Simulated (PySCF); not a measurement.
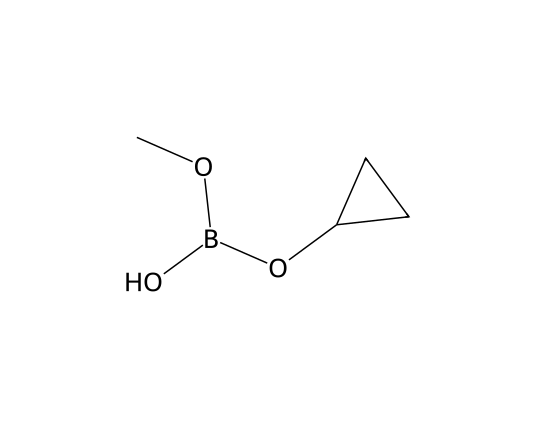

Computed geometry: GFN2-xTB optimisation. No frequency run is at hand to confirm it as a minimum. Level of theory: CAM-B3LYP/def2-SVPD, gas phase (PySCF 2.14.0). Excitations: vertical, linear response.

Computed properties:

The species is C₄H₉BO₃ (`COB(O)OC1CC1`).
- dipole moment: 0.29 D
- HOMO energy (Kohn–Sham orbital): −8.77 eV
- LUMO energy (Kohn–Sham orbital): 0.84 eV
- HOMO–LUMO gap: 9.61 eV
- mean static polarisability: 69.6 bohr³
- lowest vertical singlet excitation: 6.97 eV
- its oscillator strength: 0.001
- brightest of the 8 lowest singlets: 7.84 eV
- its oscillator strength: 0.03

The geometry is semi-empirical. Around B such bond lengths and angles can be off by a tenth of an ångström or more and by several degrees, and values that hang on the shape move with them.

Time and hardware: the TDDFT CAM-B3LYP/def2-SVPD run behind this (17 atoms in its input) took 49 s of wall time on one thread (processor not recorded).
